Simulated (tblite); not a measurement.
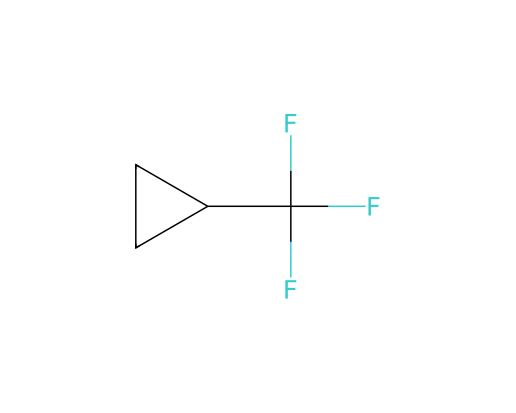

(Drawn from a calculation with tblite.)

A structural formula.

Q: Give its SMILES.

A: FC(F)(F)C1CC1

Q: Give the formula, hydrogens included.

A: C4H5F3.

Q: An optimisation with GFN2-xTB gave a structure of which point group?

A: Cs.
